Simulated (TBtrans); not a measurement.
# Eigenchannels: K chain with two Al atoms in line

The transmission of a K chain with two Al atoms in line is taken apart here into eigenchannels, independent ways through the junction (PBEsol in SIESTA and TBtrans, DZP basis). They are numbered by size at each energy, so that one number can stand for different waves at different energies. The atoms stand where they were built, without relaxation. Both spins are treated alike.

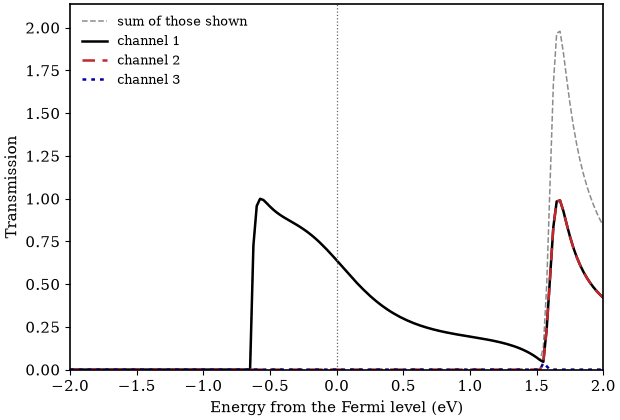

At the Fermi level channel 1, channel 2 and channel 3 pass 0.64, 0.00 and 0.00 of an electron wave for each spin; at low temperature practically all the current takes one of them. In this window channel 2 passes more than a tenth only from 1.57 eV on. The leads are straight, evenly spaced chains, which a free chain of such atoms needn't be.

Unless a measurement is named, the values are calculated.

The run (TBtrans, transmission, PBEsol, K4Al, 10 atoms, k-mesh 1×1×2, basis DZP, transverse mesh 1×1) took 0.68 s on 4 MPI ranks of Arm Neoverse V2, shared host. The earlier runs whose files it reads are not counted.
